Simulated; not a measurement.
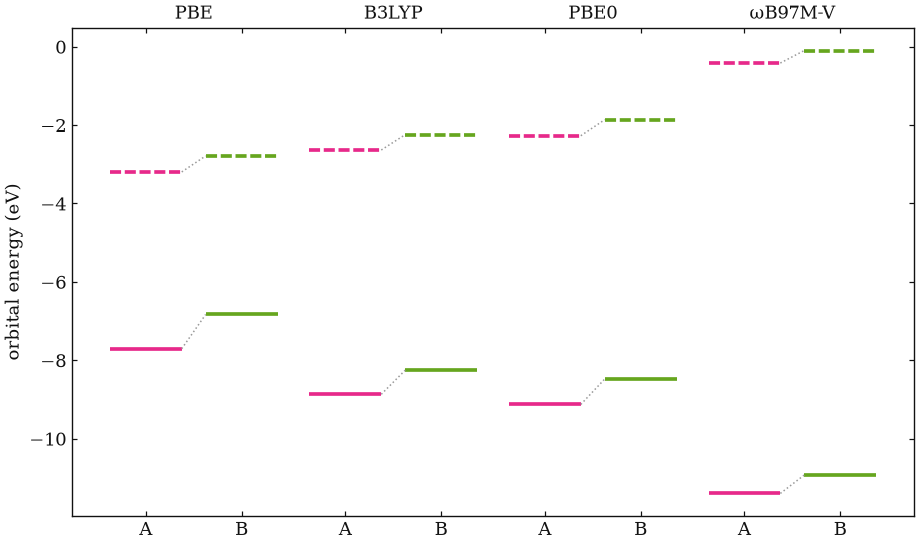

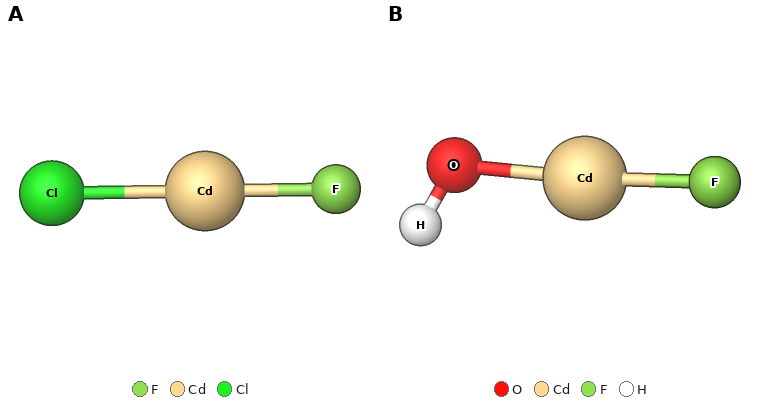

One change: A, CdClF (SMILES [F][Cd][Cl]), becomes B, CdHOF (SMILES [OH][Cd][F]). Cl on Cd is replaced by OH. HOMO (solid) and LUMO (dashed) computed in def2-TZVPP at PBE0-D4/def2-TZVP geometries, both minima by their frequencies, gas phase.

What does the change do to HOMO and LUMO?

Answer. PBE: the HOMO rises by 0.87 eV, the LUMO rises by 0.41 eV, and the separation goes from 4.51 to 4.05 eV. B3LYP: the HOMO rises by 0.62 eV, the LUMO rises by 0.39 eV, and the separation goes from 6.23 to 6.01 eV. PBE0: the HOMO rises by 0.65 eV, the LUMO rises by 0.41 eV, and the separation goes from 6.86 to 6.62 eV. ωB97M-V: the HOMO rises by 0.47 eV, the LUMO rises by 0.32 eV, and the separation goes from 10.98 to 10.83 eV.

Do the functionals agree on the effect?

Answer. They agree on the direction for both levels; the HOMO shift lies between 0.47 and 0.87 eV and the LUMO shift between 0.32 and 0.41 eV, while the separations themselves differ by up to 6.8 eV between functionals.

Caveats: core potentials past krypton.
